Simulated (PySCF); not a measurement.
## Geometry relaxation of CF (charge +2)

The run: geometry relaxation of CF, charge +2, multiplicity 2. Method and program: B3LYP/6-31G*, UKS (PySCF 2.14.0).

The atoms were displaced at random from an optimised geometry. The geometry is that of the parent species in another charge or spin state. Figures and captions count atoms from 1; the log counts them from 0 in places.

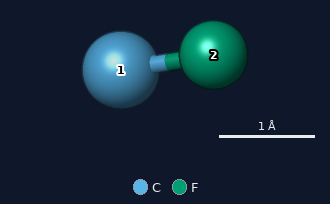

*The structure as given in the input (ball-and-stick view, seen at a tilt; atoms are numbered from 1 in the order of the input).*

**Input (calc.py)**
```python
import numpy
from pyscf import gto, dft, symm
from pyscf.hessian import thermo
from pyscf.geomopt.geometric_solver import kernel as optimise

mol = gto.M(
    atom=[
    ('C', (0.483626, -0.176385, 0.218494)),
    ('F', (-0.479436, 0.183816, -0.236878)),
],
    max_memory=1860,
    spin=1,
    charge=2,
    verbose=3,
    basis='6-31g*',
)

mf = dft.UKS(mol, xc='b3lyp')
mf.grids.level = 4
mf.conv_tol = 1e-10
mf = mf.newton()
converged, mol_eq = optimise(mf, maxsteps=80)
print('converged:', converged)
print(mol_eq.tostring())

mf.reset(mol_eq)
mol = mol_eq
mf.kernel()
e_tot = mf.e_tot
print('E(%s) = %.9f' % ('B3LYP', e_tot))
hess = mf.Hessian().kernel()
modes = thermo.harmonic_analysis(mol, hess)
print('frequencies (1/cm)', numpy.round(modes['freq_wavenumber'], 1))
symm.geom.TOLERANCE = 1e-3  # for the symmetry number
th = thermo.thermo(mf, modes['freq_au'], 298.15, 101325)
thermo.dump_thermo(mol, th)
```

Command:
```bash
OMP_NUM_THREADS=1 python calc.py
```

**Log**
```
[file] SyntaxWarning: invalid escape sequence '\W'
  S = {(paw_set(r)[0], bool(re.search(r"spin_orbit\W+true|paw_fr", str((r.get("files") or {}).get("input") or "")) or re.search("(?i)spin.orbit\W+(value\W+)?(true|yes)|value\W+spin-orbit", json.dumps(r.get("inputs"), default=str)))) for r in records}

#|     Arguments passed to driver run_optimizer():      |#
customengine              <pyscf.geomopt.geometric_solver.PySCFEngine object>
maxiter                   80
----------------------------------------------------------
Custom engine selected.
Bonds will be generated from interatomic distances less than 1.20 times sum of covalent radii
6 internal coordinates being used (instead of 6 Cartesians)
Internal coordinate system (atoms numbered from 1):
Distance 1-2
Translation-X 1-2
Translation-Y 1-2
Translation-Z 1-2
Rotation-A 1-2
Rotation-B 1-2
Rotation-C 1-2
<class 'geometric.internal.Distance'> : 1
<class 'geometric.internal.TranslationX'> : 1
<class 'geometric.internal.TranslationY'> : 1
<class 'geometric.internal.TranslationZ'> : 1
<class 'geometric.internal.RotationA'> : 1
<class 'geometric.internal.RotationB'> : 1
<class 'geometric.internal.RotationC'> : 1
> ===== Optimization Info: ====
> Job type: Energy minimization
> Maximum number of optimization cycles: 80
> Initial / maximum trust radius (Angstrom): 0.100 / 0.300
> Convergence Criteria:
> Will converge when all 5 criteria are reached:
>  |Delta-E| < 1.00e-06
>  RMS-Grad  < 3.00e-04
>  Max-Grad  < 4.50e-04
>  RMS-Disp  < 1.20e-03
>  Max-Disp  < 1.80e-03
> === End Optimization Info ===

Geometry optimization cycle 1
Cartesian coordinates (Angstrom)
 Atom        New coordinates             dX        dY        dZ
   C   0.483626  -0.176385   0.218494    0.000000  0.000000  0.000000
   F  -0.479436   0.183816  -0.236878    0.000000  0.000000  0.000000

WARN: Mole.unit (angstrom) is changed to Bohr

WARN: HOMO -0.374479102556572 >= LUMO -0.374479102556572

converged SCF energy = -136.477372891809  <S^2> = 0.75875921  2S+1 = 2.0087401
--------------- SecondOrderUKS_Scanner gradients ---------------
         x                y                z
0 C    -0.0276764598     0.0103515529    -0.0130864908
1 F     0.0276859369    -0.0103551780     0.0130860213
----------------------------------------------
cycle 1: E = -136.477372892  dE = -136.477  norm(grad) = 0.0457098
Step    0 : Gradient = 3.232e-02/3.233e-02 (rms/max) Energy = -136.4773728918
Hessian Eigenvalues: 5.00000e-02 5.00000e-02 5.00000e-02 ... 5.00000e-02 5.00000e-02 1.54117e+00

Geometry optimization cycle 2
Cartesian coordinates (Angstrom)
 Atom        New coordinates             dX        dY        dZ
   C   0.488297  -0.178134   0.220698    0.004671 -0.001749  0.002204
   F  -0.484307   0.185642  -0.239072   -0.004871  0.001826 -0.002194
converged SCF energy = -136.477792576508  <S^2> = 0.75909357  2S+1 = 2.009073
--------------- SecondOrderUKS_Scanner gradients ---------------
         x                y                z
0 C    -0.0068990602     0.0025805204    -0.0032613204
1 F     0.0069087879    -0.0025842390     0.0032608000
----------------------------------------------
cycle 2: E = -136.477792577  dE = -0.000419685  norm(grad) = 0.0113989
Step    1 : Displace = 5.549e-03/5.549e-03 (rms/max) Trust = 1.000e-01 (=) Grad = 8.060e-03/8.065e-03 (rms/max) E (change) = -136.4777925765 (-4.197e-04) Quality = 1.238
Hessian Eigenvalues: 4.99995e-02 5.00000e-02 5.00000e-02 ... 5.00000e-02 5.00000e-02 1.15685e+00

Geometry optimization cycle 3
Cartesian coordinates (Angstrom)
 Atom        New coordinates             dX        dY        dZ
   C   0.489765  -0.178687   0.221383    0.001468 -0.000553  0.000685
   F  -0.486050   0.186300  -0.239742   -0.001743  0.000658 -0.000671
converged SCF energy = -136.477822073501  <S^2> = 0.75920626  2S+1 = 2.0091852
--------------- SecondOrderUKS_Scanner gradients ---------------
         x                y                z
0 C    -0.0003849696     0.0001441059    -0.0001819023
1 F     0.0003947878    -0.0001478893     0.0001813241
----------------------------------------------
cycle 3: E = -136.477822074  dE = -2.9497e-05  norm(grad) = 0.000642389
Step    2 : Displace = 1.844e-03/1.844e-03 (rms/max) Trust = 1.414e-01 (+) Grad = 4.542e-04/4.589e-04 (rms/max) E (change) = -136.4778220735 (-2.950e-05) Quality = 1.050
Hessian Eigenvalues: 4.99926e-02 5.00000e-02 5.00000e-02 ... 5.00000e-02 5.00000e-02 1.09174e+00

Geometry optimization cycle 4
Cartesian coordinates (Angstrom)
 Atom        New coordinates             dX        dY        dZ
   C   0.489770  -0.178692   0.221377    0.000005 -0.000005 -0.000006
   F  -0.486279   0.186391  -0.239723   -0.000229  0.000091  0.000019
converged SCF energy = -136.477822167338  <S^2> = 0.75921289  2S+1 = 2.0091918
--------------- SecondOrderUKS_Scanner gradients ---------------
         x                y                z
0 C    -0.0000014568     0.0000006608    -0.0000006561
1 F     0.0000112743    -0.0000044673     0.0000000303
----------------------------------------------
cycle 4: E = -136.477822167  dE = -9.38366e-08  norm(grad) = 1.22498e-05
```

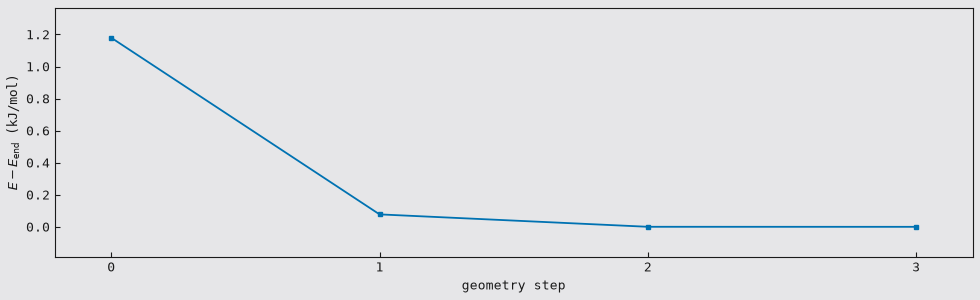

*Progress of the relaxation, step by step (steps are counted from 0).*

The energy falls by 1.18 kJ/mol in 3 geometry steps. Largest force component: 1.4 eV/Å at the start, 0.00058 eV/Å at the end. The largest moves after the best rigid fit, 0.008 Å, are those of C1 and F2. By element the largest moves are C 0.008 Å, F 0.008 Å. Among the contacts that change: C1–F2 1.125 → 1.140 Å. (Atoms are counted from 1 in the order of the input.)

```
Step    3 : Displace = 1.102e-04/1.102e-04 (rms/max) Trust = 2.000e-01 (+) Grad = 8.662e-06/1.213e-05 (rms/max) E (change) = -136.4778221673 (-9.384e-08) Quality = 0.977
Hessian Eigenvalues: 4.99926e-02 5.00000e-02 5.00000e-02 ... 5.00000e-02 5.00000e-02 1.09174e+00
Converged! =D

converged: True
C           0.48976982       -0.17869216        0.22137698
F          -0.48627909        0.18639119       -0.23972318

WARN: HOMO -0.374086080578944 >= LUMO -0.374086080578943

converged SCF energy = -136.477822167334  <S^2> = 0.75921299  2S+1 = 2.0091919
E(B3LYP) = -136.477822167
frequencies (1/cm) [1963.4]
temperature 298.1500 [K]
pressure 101325.00 [Pa]
Rotational constants [GHz] inf 52.88698 52.88698
Symmetry number 1
Zero-point energy (ZPE) 0.00447 [Eh]   11743.470 [J/mol]
                           tot       elec      trans        rot        vib
Entropy [J/mol/K]       205.289      5.763    151.577     47.942      0.007
Cv [J/mol/K]             20.843      0.000     12.472      8.314      0.057
Cp [J/mol/K]             29.158      0.000     20.786      8.314      0.057
Internal energy [J/mol]                      3718.434   2478.956  11745.274
Internal energy [Eh]   -136.47099  -136.47782
Enthalpy [J/mol]                             6197.391   2478.956  11745.274
Enthalpy [Eh]          -136.47004
Gibbs free energy [J/mol]                  -38995.360 -11815.080  11743.280
Gibbs free energy [Eh] -136.49336
```

**Trajectory as extended XYZ (Å, eV, eV/Å), 4 frames, from step=0 to step=3**
```
2
Properties=species:S:1:pos:R:3:forces:R:3 step=0 energy=-3713.73851
C     0.4836   -0.1764    0.2185    1.4232  -0.5323   0.6729
F    -0.4794    0.1838   -0.2369   -1.4237   0.5325  -0.6729
2
Properties=species:S:1:pos:R:3:forces:R:3 step=1 energy=-3713.74993
C     0.4883   -0.1781    0.2207    0.3548  -0.1327   0.1677
F    -0.4843    0.1856   -0.2391   -0.3553   0.1329  -0.1677
2
Properties=species:S:1:pos:R:3:forces:R:3 step=2 energy=-3713.75073
C     0.4898   -0.1787    0.2214    0.0198  -0.0074   0.0094
F    -0.4860    0.1863   -0.2397   -0.0203   0.0076  -0.0093
2
Properties=species:S:1:pos:R:3:forces:R:3 step=3 energy=-3713.75073
C     0.4898   -0.1787    0.2214    0.0001   0.0000   0.0000
F    -0.4863    0.1864   -0.2397   -0.0006   0.0002   0.0000
```

**Key numbers**

- outcome: converged
- total energy: −136.477822 hartree
- basis functions: 28
- ⟨S²⟩: 0.759
- zero-point energy: 0.004473 hartree
- wavenumbers, lowest and highest: 1963 cm⁻¹
- hardware: 1 thread of Arm Neoverse V1, 24 GiB of memory available, shared host
- wall time: 22 s
- peak memory: 0.53 GiB

**Remarks**

Further notes kept with the run: dipole of an ion depends on the origin.
